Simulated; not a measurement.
# Two runs on C₆H₂MoO₆

System: C₆H₂MoO₆ (Mo(C(OH)H)(CO)5), charge −1, multiplicity 2.
Method of run 1: UKS r2SCAN-D4/def2-SVP.

The geometry: r2SCAN-D4/def2-SVP start. Text and figures count atoms from 1; the logs count them from 0 in places.

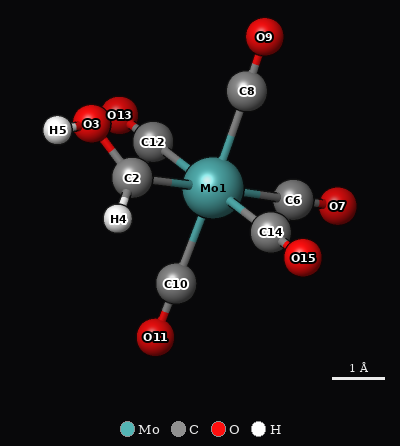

**Figure 1.** The starting structure (ball-and-stick view, seen at a tilt; atoms are numbered from 1 in the order of the input). Sticks mark near contacts. Bond lengths as drawn: C–H 1.11 Å, C–Mo 2.05 to 2.09 Å, C–O 1.15 to 1.32 Å and H–O 0.97 Å.

**Input, run 1**
```yaml
crystal:
  periodic: [false, false, false]
  atoms:
    - {symbol: Mo, position_ang: [-0.043101, -0.048878, -0.435235]}
    - {symbol: C, position_ang: [-0.046420, -0.045191, 1.657166]}
    - {symbol: O, position_ang: [0.673361, 0.742436, 2.438091]}
    - {symbol: H, position_ang: [-0.677970, -0.729167, 2.269417]}
    - {symbol: H, position_ang: [0.514425, 0.572418, 3.382925]}
    - {symbol: C, position_ang: [-0.068477, -0.083522, -2.506685]}
    - {symbol: O, position_ang: [-0.077561, -0.097382, -3.656933]}
    - {symbol: C, position_ang: [2.010018, -0.008264, -0.420854]}
    - {symbol: O, position_ang: [3.159026, 0.028555, -0.393717]}
    - {symbol: C, position_ang: [-2.093683, -0.062960, -0.396912]}
    - {symbol: O, position_ang: [-3.244496, -0.076802, -0.365054]}
    - {symbol: C, position_ang: [0.008746, 2.003010, -0.425257]}
    - {symbol: O, position_ang: [0.051050, 3.152070, -0.403459]}
    - {symbol: C, position_ang: [-0.071470, -2.097725, -0.388928]}
    - {symbol: O, position_ang: [-0.093457, -3.248576, -0.354555]}
basis:
  gaussian: {orbitals: def2-SVP}
total_charge: -1
magnetization: {spin_polarized: true, initial_magnetization: 1}
hamiltonian: {xc: r2scan, dispersion: d4}
scf: {lower_state_search: "off"}
output: {orbitals: {seedname: orbitals}}
relax: {f_tol: 0.03, max_steps: 70}
```

Launched with:
```bash
dft run in.yaml --threads 4 --pin off --events-out ev --progress --plain --max-ram 9574MiB
```

Hardware: 4 threads of Intel Xeon @ 2.50GHz, 180 GiB of memory available, shared host.

**Output, shortened to warnings, some set-up lines, iterations and results (run 1)**
```
[...]
mean field evaluation 1: about -20363.8115 eV, gradient 4.5e1 eV
mean field evaluation 2: about -20311.2695 eV, gradient 1.0e2 eV
mean field evaluation 4: about -20371.1997 eV, gradient 1.8e1 eV
mean field evaluation 8: about -20372.6691 eV, gradient 1.1e0 eV
mean field evaluation 16: about -20372.6137 eV, gradient 3.7e-2 eV
mean field evaluation 32: about -20372.6137 eV, gradient 1.1e-5 eV
relax step   1: F+E_penalty+E_count = -20372.78201554 eV  Δ(F+E_penalty+E_count) = +0.000e0 eV  max|allowed force component| = 2.728e0 eV/Å  Δτ_max = 0.0000 Å  (30 SCF iters, …
relax step   2: F+E_penalty+E_count = -20373.01919393 eV  Δ(F+E_penalty+E_count) = -2.372e-1 eV  max|allowed force component| = 8.844e-1 eV/Å  Δτ_max = 0.0750 Å  (33 SCF …
relax step   3: F+E_penalty+E_count = -20373.05523549 eV  Δ(F+E_penalty+E_count) = -3.604e-2 eV  max|allowed force component| = 2.647e-1 eV/Å  Δτ_max = 0.0501 Å  (30 SCF …
relax step   4: F+E_penalty+E_count = -20373.06121858 eV  Δ(F+E_penalty+E_count) = -5.983e-3 eV  max|allowed force component| = 1.742e-1 eV/Å  Δτ_max = 0.0250 Å  (26 SCF …
mean field evaluation 64: about -20372.8951 eV, gradient 6.8e-5 eV
relax step   5: F+E_penalty+E_count = -20373.06318069 eV  Δ(F+E_penalty+E_count) = -1.962e-3 eV  max|allowed force component| = 7.115e-2 eV/Å  Δτ_max = 0.0157 Å  (26 SCF …
relax step   6: F+E_penalty+E_count = -20373.06379983 eV  Δ(F+E_penalty+E_count) = -6.191e-4 eV  max|allowed force component| = 3.706e-2 eV/Å  Δτ_max = 0.0149 Å  (26 SCF …
relax step   7: F+E_penalty+E_count = -20373.06396131 eV  Δ(F+E_penalty+E_count) = -1.615e-4 eV  max|allowed force component| = 2.462e-2 eV/Å  Δτ_max = 0.0075 Å  (28 SCF …
Total energy: -20373.06399190 eV, -748.6962923435 hartree
Atom 0 at    -0.054288    -0.060076    -0.533596 Å, force    -0.006513    -0.007708    -0.020469 eV/Å
Atom 1 at    -0.089203    -0.079188     1.671489 Å, force     0.021541     0.021477     0.011977 eV/Å
Atom 2 at     0.742945     0.766194     2.413949 Å, force    -0.024335    -0.024621    -0.000030 eV/Å
Atom 3 at    -0.722530    -0.704128     2.333424 Å, force    -0.005381    -0.005026    -0.001940 eV/Å
Atom 4 at     0.571638     0.606121     3.351432 Å, force     0.010559     0.010703    -0.001601 eV/Å
Atom 5 at    -0.027547    -0.042896    -2.547409 Å, force     0.002191     0.002287     0.010843 eV/Å
Atom 6 at    -0.009277    -0.029618    -3.719113 Å, force    -0.000669    -0.000613    -0.003925 eV/Å
Atom 7 at     1.983066    -0.054413    -0.418234 Å, force     0.007503     0.003146    -0.001819 eV/Å
Atom 8 at     3.140609    -0.071190    -0.342346 Å, force    -0.007676    -0.001370     0.002945 eV/Å
Atom 9 at    -2.084550    -0.059954    -0.414197 Å, force    -0.007715     0.004235    -0.000264 eV/Å
Atom 10 at    -3.240195    -0.048839    -0.295074 Å, force     0.007212    -0.002335     0.002148 eV/Å
Atom 11 at    -0.043247     1.978041    -0.431082 Å, force     0.002691     0.007912    -0.001846 eV/Å
Atom 12 at    -0.056739     3.136063    -0.363193 Å, force    -0.001159    -0.007147     0.002450 eV/Å
Atom 13 at    -0.059451    -2.090099    -0.411609 Å, force     0.003770    -0.008892     0.000524 eV/Å
Atom 14 at    -0.051239    -3.245995    -0.294431 Å, force    -0.002018     0.007952     0.001009 eV/Å
Dipole moment:    -0.058953    -0.052172     0.462803 e Å
Checks for a lower state left out: stability, starts, cluster_reference, orbital_swaps, neighbouring_geometries, increment
```

For run 2 the input was changed thus:
```diff
-total_charge: -1
+total_charge: 1
```

How does run 2 compare with run 1?

The total energies belong to different systems, so their difference says nothing on which is more stable or more accurate. The HOMO goes from 1.08 to −10.81 eV. The LUMO goes from 2.16 to −9.64 eV. On the same kind of shared host run 2 took about 1.5 times as long.

**Output, shortened to warnings, some set-up lines, iterations and results (run 2)**
```
[...]
mean field evaluation 1: about -20352.6004 eV, gradient 5.3e1 eV
mean field evaluation 2: about -20332.3421 eV, gradient 8.6e1 eV
mean field evaluation 4: about -20363.5782 eV, gradient 7.5e0 eV
mean field evaluation 8: about -20363.8239 eV, gradient 2.4e-1 eV
mean field evaluation 16: about -20363.7611 eV, gradient 5.9e-3 eV
[... 9 lines ...]
relax step   8: F+E_penalty+E_count = -20364.18632605 eV  Δ(F+E_penalty+E_count) = -1.988e-3 eV  max|allowed force component| = 3.102e-1 eV/Å  Δτ_max = 0.0588 Å  (25 SCF …
mean field evaluation 96: about -20364.0389 eV, gradient 4.2e-4 eV
relax step   9: F+E_penalty+E_count = -20364.18762728 eV  Δ(F+E_penalty+E_count) = -1.301e-3 eV  max|allowed force component| = 1.785e-1 eV/Å  Δτ_max = 0.0579 Å  (25 SCF …
relax step  10: F+E_penalty+E_count = -20364.18793707 eV  Δ(F+E_penalty+E_count) = -3.098e-4 eV  max|allowed force component| = 6.277e-2 eV/Å  Δτ_max = 0.0314 Å  (27 SCF …
relax step  11: F+E_penalty+E_count = -20364.18810530 eV  Δ(F+E_penalty+E_count) = -1.682e-4 eV  max|allowed force component| = 2.306e-2 eV/Å  Δτ_max = 0.0060 Å  (29 SCF …
Total energy: -20364.18812721 eV, -748.3701103327 hartree
Atom 0 at    -0.140033    -0.149462    -0.399271 Å, force     0.007911     0.011905     0.012759 eV/Å
Atom 1 at     0.059567     0.070249     1.653964 Å, force     0.014557    -0.012053    -0.006802 eV/Å
Atom 2 at     0.816496     0.883252     2.322841 Å, force    -0.008897    -0.000517    -0.004403 eV/Å
Atom 3 at    -0.560617    -0.598986     2.295358 Å, force    -0.005965     0.002771     0.000977 eV/Å
Atom 4 at     0.736051     0.797248     3.292883 Å, force     0.003365     0.001910     0.003590 eV/Å
Atom 5 at     0.067012     0.058645    -2.526899 Å, force     0.002834     0.003423    -0.020844 eV/Å
Atom 6 at     0.238206     0.234705    -3.635089 Å, force    -0.003117    -0.004208     0.023055 eV/Å
Atom 7 at     1.939537    -0.236115    -0.364444 Å, force    -0.015979     0.000813    -0.002919 eV/Å
Atom 8 at     3.075061    -0.295037    -0.311050 Å, force     0.014500    -0.001580     0.002337 eV/Å
Atom 9 at    -2.233418    -0.090478    -0.409987 Å, force     0.006414    -0.001607    -0.003502 eV/Å
Atom 10 at    -3.371130    -0.046203    -0.418103 Å, force    -0.009939     0.000462     0.001169 eV/Å
Atom 11 at    -0.214399     1.932552    -0.370365 Å, force    -0.002116    -0.010384    -0.007153 eV/Å
Atom 12 at    -0.266891     3.068202    -0.318850 Å, force    -0.001037     0.010447     0.002663 eV/Å
Atom 13 at    -0.091799    -2.245385    -0.402152 Å, force    -0.003661     0.009462    -0.002400 eV/Å
Atom 14 at    -0.053650    -3.383164    -0.408824 Å, force     0.001131    -0.010845     0.001473 eV/Å
Dipole moment:    -0.028439    -0.027327     0.918059 e Å
Checks for a lower state left out: stability, starts, cluster_reference, orbital_swaps, neighbouring_geometries, increment
```

**The two runs side by side**

| quantity | run 1 | run 2 |
| --- | --- | --- |
| outcome | converged | converged |
| total energy (hartree) | −748.696292 | −748.370110 |
| HOMO (eV) | 1.08 | −10.81 |
| LUMO (eV) | 2.16 | −9.64 |
| ⟨S²⟩ | 0.763 | 0.757 |
| largest force (eV/Å) | 0.035 | 0.024 |
| basis functions | 209 | 209 |
| wall time (shared host) | 2.2 min | 3.3 min |

For run 1: The highest filled orbital lies above zero: either the extra electron isn't bound at this level, or the self-interaction error of the functional lifts the level.
